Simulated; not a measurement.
# EuMo: what a guessed cell relaxes into

Aim: relax a trial structure of EuMo and see where it ends.

Program: an electronic-structure code. Level of theory: DFT PBE, scalar-relativistic, plane waves, PAW. These are calculated values, not measurements.

1 further run of the same task is left out (it didn't finish).

## Step 1: The starting structure

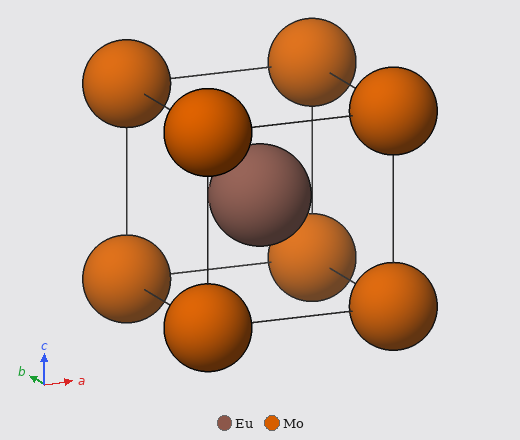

The starting structure, seen slightly off an axis (europium brown, molybdenum orange). Atoms on the faces are drawn again on the opposite ones.

Coordinates:

```cif
data_structure
_symmetry_space_group_name_H-M 'P 1'
_symmetry_Int_Tables_number 1
_cell_length_a 3.6831
_cell_length_b 3.6831
_cell_length_c 3.6831
_cell_angle_alpha 90.000
_cell_angle_beta 90.000
_cell_angle_gamma 90.000
_cell_volume 49.96
loop_
_atom_site_label
_atom_site_type_symbol
_atom_site_fract_x
_atom_site_fract_y
_atom_site_fract_z
_atom_site_occupancy
Eu1 Eu 0.50000 0.50000 0.50000 1
Mo1 Mo 0.00000 0.00000 0.00000 1
```

Recipe of the guess: species swapped into a database cell of TiFe (Pm-3m, No. 221), with Eu on the Ti sites and Mo on the Fe sites. Its size is a rough estimate.

## Step 2: A first look at the guess

The input, input.yaml:

```yaml
crystal:
  lattice:
    - [3.68306883, 0.0, 0.0]
    - [0.0, 3.68306883, 0.0]
    - [0.0, 0.0, 3.68306883]
  atoms:
    - { symbol: Eu, position: [0.5, 0.5, 0.5], spin: 7.0 }
    - { symbol: Mo, position: [0.0, 0.0, 0.0] }
basis:
  ecutwfc: 420
kpoints:
  mp_grid: { grid: [6, 6, 6] }
hamiltonian:
  xc: pbe
scf:
  occupations: { method: gaussian, width: 0.1 }
  lower_state_search: "off"
output:
  forces: true
  stress: true
  eigenvalues: true
  populations: true
magnetization:
  spin_polarized: true
```

On the command line:

```sh
$ dft run input.yaml --threads 1 --pin off --max-ram 2048MiB --backend cpu --events-out ev --progress --plain --runs-dir out
```

Log (excerpt; [...] marks lines left out):

```text
[...]
SCF converged after 23 iterations
Magnetization: 8.2096 μB (19.6048 up, 11.3952 down)
Absolute magnetization: 8.2096 μB (∫|ρ↑−ρ↓|, with the PAW one-centre terms)
Spin contamination: 0.0205 ħ² per cell (⟨S²⟩ above its minimum at these occupations)
Per-site moments (μB) at R_I (Å): [(6.612012746544481, 1.3157228578999849), (1.1787974201781102, 1.3157228578999849)]
Free energy (F): -13720.219359 eV
[...]
E sigma→0 (E₀):  -13720.206056 eV
Entropy (-TS):   -0.026606 eV (-13.303 meV/atom)
Fermi energy:    13.860444 eV
[...]
--- Forces (eV/Å), atoms counted from 1 ---
  atom   1  Eu     0.00000000    -0.00000000    -0.00000000
  atom   2  Mo    -0.00000000    -0.00000000     0.00000000
[...]
--- Stress (GPa, compression-positive) ---
       -6.238768      -0.000000      -0.000000
       -0.000000      -6.238768       0.000000
       -0.000000       0.000000      -6.238768
  P = ⅓ Tr σ = -6.2388 GPa (-62.388 kbar)
--- Band table (eV; the first three rows and the last of 40) ---
  k-point 0 ↑: bands = ["-46.9945", "-27.0857", "-21.0934", "-21.0934", "-21.0934", "-5.5884", "-5.5884", "-5.5884", "8.8166", "11.2889", "11.2889", "13.3426", "13.3426", "13.3426", "13.3859", "13.3859", "13.3859", "13.4235", "13.6134", "13.6134", "13.6134", "17.1994", "17.1994"]
[...]
--- Löwdin populations: 2 sites ---
  site symbol       q [e]    m [muB]
     0     Eu     17.2630     6.8262
     1     Mo     13.6943     1.3658
  spilling = 0.001377 (of n_electrons = 31.000000)
```

It took 7 s on 1 thread of Arm Neoverse V1, shared host; peak memory 0.32 GiB.

Per atom:

| atom | moment in the atom's sphere (μB) | Löwdin electrons |
| --- | --- | --- |
| Eu1 | 6.61 | 17.26 |
| Mo2 | 1.18 | 13.69 |

The probe gives pressure -6.2 GPa, largest force 0.00 eV/Å, gap on this mesh none (metal). A cheap, loose relaxation comes first.

## Step 3: Coarse relaxation

input.yaml: that of step 2 with these lines changed.

```diff
@@ -24 +24,6 @@
   spin_polarized: true
+relax:
+  adjacent_minimum: "off"
+  f_tol: 0.04
+  max_steps: 70
+  cell: { stress_tol: 0.4 }
```

On the command line:

```sh
$ dft run input.yaml --threads 1 --pin off --max-ram 2048MiB --backend cpu --events-out ev --progress --plain --runs-dir out
```

Log:

```text
Warning: RAYON_NUM_THREADS=1 ignored (pool sized by the plan → 1); use --threads N
Eu: projections on atomic orbitals take those of the free atom [Kr 4d10] 4f7 5s2 5p6 5d0 6s2, of charge +0.00 (hamiltonian.pseudopotentials.projection_atoms); the dataset's partial waves leave at most 1.0e-3 of an orbital's norm unspanned inside its sphere
Engine: dft, aarch64-unknown-linux-gnu
Pseudopotentials: kind: paw
Pseudopotential: Eu, paw, valence charge 17, recommended cutoff 420 eV (normal), Eu.paw
Pseudopotential: Mo, paw, valence charge 14, recommended cutoff 420 eV (normal), Mo.paw
Functional definition: PBE
  parameter kappa = 0.804
  parameter beta = 0.06672455060314922
  exchange = pbe_x(kappa = kappa, mu = beta*pi^2/3)
  correlation = pbe_c(beta = beta)
Crystal: 2 atoms, lattice volume = 49.961 Å³
Basis set: ecut = 420 eV, 949 PW (Γ), exchange–correlation on 50×50×50 points (8 copies of the dense FFT grid, shifted against one another)
Bands: 23, of which v1, the nominal top of the filled ones, is band 16 counted from 1 (15 counted from 0)
Symmetry: 48 space group operations
Space group: Pm-3m (ITA 221), of the structure as read, at distance tolerance 3.7e-5 Å
Magnetic group: BNS 221.92 (UNI 1594), of the structure as read, at distance tolerance 3.7e-5 Å
k-points: 20 of 216
Non-local potential: Eu, projectors of the file, l = 0: 3, l = 1: 2, l = 2: 2, l = 3: 3
Non-local potential: Mo, projectors of the file, l = 0: 3, l = 1: 2, l = 2: 2, l = 3: 1
PAW form: soft (Blöchl's): semilocal exchange-correlation on the pseudo side does not see the compensation charge
PAW one-centre angular grid: Eu, 590 points (default); XC on 64 Gauss nodes
PAW one-centre angular grid: Mo, 590 points (default); XC on 64 Gauss nodes
Initial density: superposition of atomic densities (chi_scale 0.1, normalization cell)
Starting moments: Σ|m| = 7 μB on 1 of 2 sites
Initial wavefunctions: pseudopotential atomic-orbital guess
Functional: x = pbe(κ = 0.804, μ = 0.2195149727645171), c = pbe(β = 0.06672455060314922)
SCF iter   1: F=—  HF=-13719.635746 eV  |F-HF|=—  |Δ(HF+E_count)|=         —  Δρ=2.77e-1 (↑2.77e-1 ↓2.19e-1)  dr2=1.56e1  dr2_m=2.69e1  M=8.220 μB ∫|m|=8.239 μB  β_m=1.00  ethr=3.10e-3  ⟨swp⟩=4.7  Hψ=3392  notcnv=0
preconditioner: auto → Kerker (q_TF=auto, 2.520 Å⁻¹)  [metal: Δε(μ)=0.015 eV  Ē_g=8.338 eV  σ=0.100 eV  W_gap=0.09  n_scr=18 (ndim 8)  ℏωp=24.1 eV  f_vac=0.000  D(μ)=3.60/eV (n_scr^D=32)]
spin=Collinear: Kerker preconditioning applied to the charge; magnetization (m = ρ↑ − ρ↓) channel mixes plain (no charge-response kernel on spin).
SCF iter   2: F=—  HF=-13713.307763 eV  |F-HF|=—  |Δ(HF+E_count)|=    6.33e0  Δρ=2.31e-1 (↑2.31e-1 ↓4.23e-2)  dr2=3.16e1  dr2_m=5.27e0  M=5.133 μB ∫|m|=5.458 μB  β_m=0.30  ethr=3.10e-3  ⟨swp⟩=3.1  Hψ=2513  notcnv=0  defer=53
SCF iter   3: F=—  HF=-13717.553047 eV  |F-HF|=—  |Δ(HF+E_count)|=    4.25e0  Δρ=1.21e-1 (↑1.21e-1 ↓4.14e-2)  dr2=8.07e0  dr2_m=2.44e0  M=7.863 μB ∫|m|=7.868 μB  β_m=1.00  ethr=3.10e-3  ⟨swp⟩=3.9  Hψ=2812  notcnv=0  defer=36
SCF iter   4: F=—  HF=-13717.673809 eV  |F-HF|=—  |Δ(HF+E_count)|=   1.21e-1  Δρ=7.17e-2 (↑7.17e-2 ↓1.47e-2)  dr2=2.75e0  dr2_m=6.02e-1  M=7.898 μB ∫|m|=7.899 μB  β_m=1.00  ethr=3.10e-3  ⟨swp⟩=3.4  Hψ=1909  notcnv=0  defer=31
SCF iter   5: F=—  HF=-13719.048110 eV  |F-HF|=—  |Δ(HF+E_count)|=    1.37e0  Δρ=2.98e-2 (↑2.98e-2 ↓8.25e-3)  dr2=3.80e-1  dr2_m=1.43e-1  M=7.246 μB ∫|m|=7.248 μB  β_m=0.30  ethr=3.10e-3  ⟨swp⟩=3.2  Hψ=2279  notcnv=0  defer=50
SCF iter   6: F=—  HF=-13719.613039 eV  |F-HF|=—  |Δ(HF+E_count)|=   5.65e-1  Δρ=4.59e-2 (↑4.59e-2 ↓9.17e-3)  dr2=1.22e0  dr2_m=2.42e-1  M=7.008 μB ∫|m|=7.013 μB  β_m=0.30  ethr=1.23e-3  ⟨swp⟩=2.0  Hψ=1253  notcnv=0  defer=50
SCF iter   7: F=—  HF=-13719.892287 eV  |F-HF|=—  |Δ(HF+E_count)|=   2.79e-1  Δρ=2.23e-2 (↑2.23e-2 ↓7.33e-3)  dr2=1.85e-1  dr2_m=8.87e-2  M=7.607 μB ∫|m|=7.608 μB  β_m=1.00  ethr=1.23e-3  ⟨swp⟩=2.5  Hψ=1536  notcnv=0  defer=50
SCF iter   8: F=—  HF=-13720.018596 eV  |F-HF|=—  |Δ(HF+E_count)|=   1.26e-1  Δρ=9.43e-3 (↑9.43e-3 ↓3.84e-3)  dr2=6.62e-2  dr2_m=9.72e-3  M=7.652 μB ∫|m|=7.652 μB  β_m=1.00  ethr=5.96e-4  ⟨swp⟩=1.7  Hψ=1234  notcnv=0  defer=51
SCF iter   9: F=—  HF=-13720.122088 eV  |F-HF|=—  |Δ(HF+E_count)|=   1.03e-1  Δρ=1.49e-2 (↑1.49e-2 ↓1.63e-3)  dr2=1.10e-1  dr2_m=2.81e-2  M=7.517 μB ∫|m|=7.517 μB  β_m=0.30  ethr=2.13e-4  ⟨swp⟩=2.5  Hψ=1456  notcnv=0  defer=52
SCF iter  10: F=—  HF=-13720.162222 eV  |F-HF|=—  |Δ(HF+E_count)|=   4.01e-2  Δρ=9.13e-3 (↑9.13e-3 ↓1.45e-3)  dr2=5.69e-2  dr2_m=7.31e-3  M=7.569 μB ∫|m|=7.570 μB  β_m=1.00  ethr=2.13e-4  ⟨swp⟩=1.7  Hψ=982  notcnv=0  defer=52
SCF iter  11: F=—  HF=-13720.191826 eV  |F-HF|=—  |Δ(HF+E_count)|=   2.96e-2  Δρ=4.59e-3 (↑4.08e-3 ↓4.59e-3)  dr2=2.84e-4  dr2_m=8.57e-3  M=7.705 μB ∫|m|=7.705 μB  β_m=1.00  ethr=1.84e-4  ⟨swp⟩=1.6  Hψ=957  notcnv=0  defer=52
SCF iter  12: F=—  HF=-13720.193020 eV  |F-HF|=—  |Δ(HF+E_count)|=   1.19e-3  Δρ=2.32e-3 (↑2.32e-3 ↓1.70e-3)  dr2=1.84e-3  dr2_m=1.53e-3  M=7.784 μB ∫|m|=7.784 μB  β_m=0.30  ethr=9.15e-7  ⟨swp⟩=2.0  Hψ=1680  notcnv=0  defer=52
SCF iter  13: F=—  HF=-13720.201474 eV  |F-HF|=—  |Δ(HF+E_count)|=   8.45e-3  Δρ=2.79e-3 (↑2.79e-3 ↓1.72e-3)  dr2=3.20e-3  dr2_m=1.82e-3  M=7.807 μB ∫|m|=7.807 μB  β_m=0.30  ethr=9.15e-7  ⟨swp⟩=2.1  Hψ=1654  notcnv=0  defer=52
Mixer restart at iter 13: flushing history
spin-set hold released at iteration 13 (site moments contracting): the magnetisation degrees of freedom join the quasi-Newton model from the next iteration; the mixer history was flushed
SCF iter  14: F=—  HF=-13720.207130 eV  |F-HF|=—  |Δ(HF+E_count)|=   5.66e-3  Δρ=6.41e-3 (↑6.41e-3 ↓3.13e-3)  dr2=2.01e-2  dr2_m=7.39e-3  M=7.906 μB ∫|m|=7.906 μB  β_m=0.65  ethr=9.15e-7  ⟨swp⟩=2.0  Hψ=1625  notcnv=0  defer=52  recentre
SCF iter  15: F=—  HF=-13720.211153 eV  |F-HF|=—  |Δ(HF+E_count)|=   4.02e-3  Δρ=5.48e-3 (↑5.48e-3 ↓2.97e-3)  dr2=1.48e-2  dr2_m=5.67e-3  M=7.938 μB ∫|m|=7.938 μB  β_m=0.82  ethr=9.15e-7  ⟨swp⟩=2.0  Hψ=1692  notcnv=0  defer=52
SCF iter  16: F=—  HF=-13720.215392 eV  |F-HF|=—  |Δ(HF+E_count)|=   4.24e-3  Δρ=1.81e-3 (↑1.81e-3 ↓1.79e-3)  dr2=2.00e-5  dr2_m=1.48e-3  M=8.011 μB ∫|m|=8.011 μB  β_m=0.28  ethr=9.15e-7  ⟨swp⟩=2.0  Hψ=1688  notcnv=0  defer=52
SCF iter  17: F=—  HF=-13720.217965 eV  |F-HF|=—  |Δ(HF+E_count)|=   2.57e-3  Δρ=1.65e-3 (↑1.65e-3 ↓9.21e-4)  dr2=8.34e-4  dr2_m=6.77e-4  M=8.087 μB ∫|m|=8.087 μB  β_m=0.85  ethr=6.47e-8  ⟨swp⟩=3.4  Hψ=1943  notcnv=0  defer=53
SCF iter  18: F=—  HF=-13720.219509 eV  |F-HF|=—  |Δ(HF+E_count)|=   1.54e-3  Δρ=2.34e-3 (↑2.34e-3 ↓4.18e-4)  dr2=2.85e-3  dr2_m=6.45e-4  M=8.204 μB ∫|m|=8.204 μB  β_m=0.66  ethr=6.47e-8  ⟨swp⟩=3.4  Hψ=2098  notcnv=0  defer=53  recentre
SCF iter  19: F=—  HF=-13720.219359 eV  |F-HF|=—  |Δ(HF+E_count)|=   1.50e-4  Δρ=3.32e-4 (↑3.32e-4 ↓1.61e-4)  dr2=8.65e-5  dr2_m=1.63e-5  M=8.208 μB ∫|m|=8.208 μB  β_m=0.83  ethr=6.47e-8  ⟨swp⟩=2.0  Hψ=1551  notcnv=0  defer=53
SCF iter  20: F=—  HF=-13720.219356 eV  |F-HF|=—  |Δ(HF+E_count)|=   3.38e-6  Δρ=1.78e-4 (↑1.78e-4 ↓7.66e-5)  dr2=1.77e-5  dr2_m=4.65e-6  M=8.205 μB ∫|m|=8.205 μB  β_m=0.91  ethr=6.47e-8  ⟨swp⟩=1.5  Hψ=1099  notcnv=0  defer=53
SCF iter  21: F=—  HF=-13720.219359 eV  |F-HF|=—  |Δ(HF+E_count)|=   3.75e-6  Δρ=1.35e-4 (↑1.35e-4 ↓3.46e-5)  dr2=1.09e-5  dr2_m=2.06e-6  M=8.209 μB ∫|m|=8.209 μB  β_m=0.95  ethr=5.70e-8  ⟨swp⟩=2.0  Hψ=1085  notcnv=0  defer=53
SCF iter  22: F=—  HF=-13720.219359 eV  |F-HF|=—  |Δ(HF+E_count)|=   2.36e-7  Δρ=6.99e-6 (↑6.44e-6 ↓6.99e-6)  dr2=3.79e-8  dr2_m=8.47e-9  M=8.210 μB ∫|m|=8.210 μB  β_m=0.97  ethr=3.51e-8  ⟨swp⟩=1.0  Hψ=868  notcnv=0  defer=53
SCF iter  23: F=-13720.219359 eV  HF=-13720.219359 eV  |F-HF|=1.63e-8  |Δ(HF+E_count)|=   2.16e-8  Δρ=5.00e-6 (↑5.00e-6 ↓1.89e-6)  dr2=1.77e-8  dr2_m=3.02e-9  M=8.210 μB ∫|m|=8.210 μB  ethr=1.22e-10  ⟨swp⟩=5.2  Hψ=3763  notcnv=0
the search or the solves at the SCF's close seem to have found levels that the self-consistency loop had missed (the run counts 1). By its estimate they hold under 1e-12 electrons; where the run keeps them, the occupations were computed again with them
SCF 1 converged in 23 iterations: F = -13720.219359 eV  dr2 = 1.77e-8
relax step   1: F+E_penalty+E_count = -13720.21935914 eV  Δ(F+E_penalty+E_count) = +0.000e0 eV  max|allowed force component| = 9.138e-30 eV/Å  Δτ_max = 0.0000 Å  P = -6.239 GPa  Ω = 49.961 Å³  (23 SCF iters, dr2 threshold 1.00e-7 eV, accepted)
[... 36 lines left out ...]
relax step   2: F+E_penalty+E_count = -13720.43147978 eV  Δ(F+E_penalty+E_count) = -2.121e-1 eV  max|allowed force component| = 3.287e-30 eV/Å  Δτ_max = 0.0000 Å  P = +0.775 GPa  Ω = 43.151 Å³  energy of the carried Pulay correction = +2.142e-3 eV  (25 SCF iters, dr2 threshold 2.00e-7 eV, accepted)
[... 16 lines left out ...]
relax step   3: F+E_penalty+E_count = -13720.43251348 eV  Δ(F+E_penalty+E_count) = -1.034e-3 eV  max|allowed force component| = 2.117e-29 eV/Å  Δτ_max = 0.0000 Å  P = -0.148 GPa  Ω = 43.810 Å³  energy of the carried Pulay correction = +1.921e-3 eV  (10 SCF iters, dr2 threshold 2.00e-7 eV, accepted)
[... 14 lines left out ...]
relax step   4: F+E_penalty+E_count = -13720.43065790 eV  Δ(F+E_penalty+E_count) = +1.856e-3 eV  max|allowed force component| = 1.236e-29 eV/Å  Δτ_max = 0.0000 Å  P = -0.158 GPa  Ω = 43.810 Å³  stress off target by 1.58e-1 GPa  SCF on the basis re-selected at this cell (its energy is not comparable with the rows above)  (8 SCF iters)
basis re-selected at this cell: Δ(F+E_penalty+E_count) = +1.856e-3 eV, ΔP = -0.010 GPa vs the last step (what re-selecting the basis moved, of the pressure what is left beyond the Pulay correction that the steps carried, after the strain that the cell walked since its last selection, with what the two solves' SCF thresholds leave and, on support functions, any second-order correction that the steps lacked; it is no measure of the basis error at this ecutwfc). The dense FFT grid was sized anew with the basis: this SCF ran on 24×24×24 points, the steps before it on 25×25×25, so part of this shift can come from that change (see relax.cell in the input reference). This SCF's stress stands 1.58e-1 GPa from its target on what of the cell is left free (relax.cell.stress_tol is 4.00e-1 GPa) and its largest allowed force component is 1.24e-29 eV/Å (relax.f_tol is 4.00e-2 eV/Å): within both
SCF converged after 8 iterations
Magnetization: 5.5086 μB (18.2543 up, 12.7457 down)
Absolute magnetization: 7.5312 μB (∫|ρ↑−ρ↓|, with the PAW one-centre terms)
Spin contamination: 0.9858 ħ² per cell (⟨S²⟩ above its minimum at these occupations)
Per-site moments (μB) at R_I (Å): [(6.416223383980743, 1.2593459325166299), (-0.9394951854053376, 1.2593459325166299)]
Free energy (F): -13720.430658 eV
Harris-Foulkes:  -13720.430658 eV  (|F-HF|=3.64e-12)
Internal energy: -13720.410027 eV  (E = F + TS)
E sigma→0 (E₀):  -13720.420342 eV
Entropy (-TS):   -0.020631 eV (-10.315 meV/atom)
Fermi energy:    16.033851 eV
--- Per-component energies (eV) ---
  E_band       = -33.476825
  E_kinetic    = 806.689032
  E_local      = -2530.108158  (includes V_loc(G=0)·N_el)
  E_nonlocal   = 594.330643
  E_hartree    = 941.613751
  E_xc         = -366.162485
  E_vxc        = -438.873834  (∫ρ·V_xc dr)
  E_paw        = -9576.698256  (= ΣΔE_a)
  E_vpaw       = -348.742433  (= ΣTr[D̂ρ^β])
  E_aug_tail   = 0.000047  (compensation charges beyond the density's cutoff)
  E_ewald      = -3590.074601
  E_smearing   = -0.020631  (= −TS)
  E_closure    = 0.000000  (closes the sum)
  Σ components = -13720.430658   (vs F -13720.430658, Δ=0.00e0)
--- Forces (eV/Å), atoms counted from 1 ---
  atom   1  Eu     0.00000000     0.00000000    -0.00000000
  atom   2  Mo     0.00000000     0.00000000     0.00000000
  max |Σ_I F_I| component: 2.58e-29 eV/Å
--- Stress (GPa, compression-positive) ---
       -0.158290      -0.000000      -0.000000
       -0.000000      -0.158290       0.000000
       -0.000000       0.000000      -0.158290
  P = ⅓ Tr σ = -0.1583 GPa (-1.583 kbar)
--- Band table (eV; the first three rows and the last of 40) ---
  k-point 0 ↑: bands = ["-43.8654", "-24.7567", "-17.9118", "-17.9118", "-17.9118", "-3.1822", "-3.1822", "-3.1822", "11.2235", "13.3757", "13.3757", "15.5048", "15.5048", "15.5048", "15.5328", "15.5328", "15.5328", "15.5496", "16.7672", "16.7672", "16.7672", "20.0289", "20.0289"]
  k-point 1 ↑: bands = ["-43.8642", "-24.7491", "-17.9270", "-17.9093", "-17.9093", "-3.3643", "-3.1770", "-3.1770", "11.7774", "13.5759", "13.8096", "15.4433", "15.4433", "15.4597", "15.4961", "15.5450", "15.5450", "15.5498", "16.8173", "16.8173", "17.0149", "19.3736", "20.2435"]
  k-point 2 ↑: bands = ["-43.8618", "-24.7339", "-17.9571", "-17.9041", "-17.9041", "-3.7072", "-3.1665", "-3.1665", "13.1500", "14.0487", "14.6629", "15.3141", "15.3141", "15.3316", "15.4121", "15.6052", "15.6052", "15.7711", "16.9744", "16.9744", "17.5171", "17.9806", "19.8744"]
  k-point 19 ↓: bands = ["-44.4618", "-21.7503", "-18.6516", "-18.6516", "-18.6516", "-1.6735", "-1.6735", "-1.6735", "15.5185", "15.5185", "15.5185", "16.1346", "16.1346", "16.1346", "17.7574", "17.7574", "19.2384", "20.0342", "20.0342", "20.0342", "20.1644", "20.1644", "20.1644"]
--- Relaxed structure (3 steps of the walk, 3 accepted, 1 SCFs on fresh bases) ---
  F+E_penalty+E_count = -13720.43065790 eV   max|allowed force component| = 1.236e-29 eV/Å   (the final SCF, on the basis selected at the relaxed cell)
  cell:  # Å, volume = 43.8098 Å³
    - [3.525254366745874, 1.925929944387236e-34, 2.5679065925163143e-34]
    - [1.925929944387236e-34, 3.525254366745874, 0.0]
    - [2.5679065925163143e-34, 0.0, 3.5252543667458744]
  atoms:
    - { symbol: Eu, position: [0.49999999999999994, 0.49999999999999994, 0.49999999999999994] }
    - { symbol: Mo, position: [6.824889981059191e-38, 2.178810245482374e-36, 9.90808187216495e-49] }
--- Löwdin populations: 2 sites ---
  site symbol       q [e]    m [muB]
     0     Eu     17.3390     6.6570
     1     Mo     13.6300    -1.1507
  spilling = 0.001000 (of n_electrons = 31.000000)
```

It took 20 s on 1 thread of Arm Neoverse V1, shared host; peak memory 0.33 GiB.

Relaxation path:

| step | energy from step 1 (eV/cell) | largest force component (eV/Å) | pressure (GPa) | volume (Å³) |
| --- | --- | --- | --- | --- |
| 1 | 0.0000 | 0.0000 | -6.24 | 49.96 |
| 2 | -0.2121 | 0.0000 | 0.77 | 43.15 |
| 3 | -0.2132 | 0.0000 | -0.15 | 43.81 |
| 4 | -0.2113 | 0.0000 | -0.16 | 43.81 |

Step 1 is the start. Step 4 repeats the geometry before it on a plane-wave basis chosen anew for that cell, so its energy need not be comparable with the rows above.

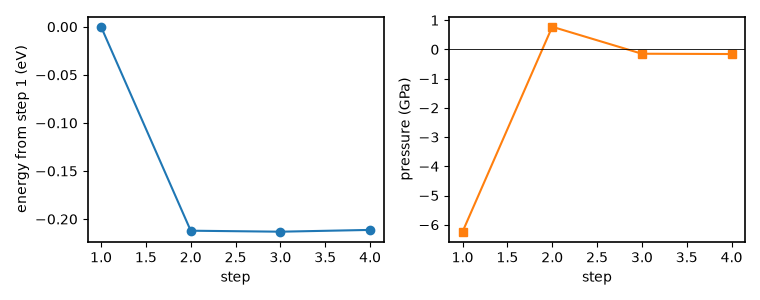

Energy and pressure along the relaxation.

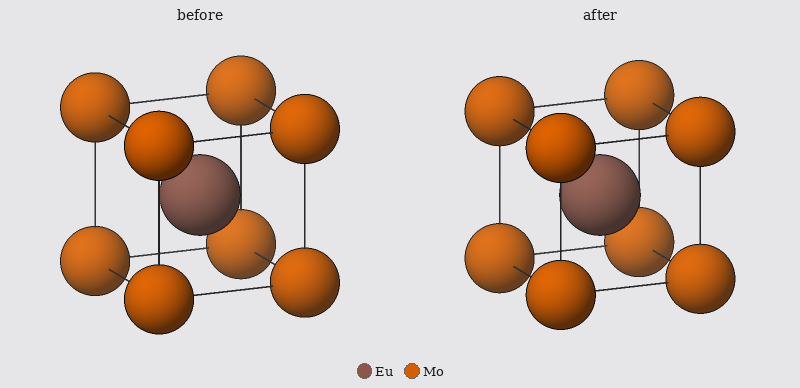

Before and after, at one scale.

|  | before | after | change |
| --- | --- | --- | --- |
| a (Å) | 3.683 | 3.525 | -4.3 % |
| b (Å) | 3.683 | 3.525 | -4.3 % |
| c (Å) | 3.683 | 3.525 | -4.3 % |
| volume (Å³/atom) | 24.98 | 21.90 | -12.3 % |
| shortest distance (Å) | 3.190 | 3.053 | -4.3 % |
| space group (0.01 Å) | Pm-3m | Pm-3m | same |

Forces and stress were held to the start's 48 operations: a distortion of lower symmetry was not tested.

By site:

| atom | moment in the atom's sphere (μB) | Löwdin electrons |
| --- | --- | --- |
| Eu1 | 6.42 | 17.34 |
| Mo2 | -0.94 | 13.63 |

(Continued in part 2 of 2.)
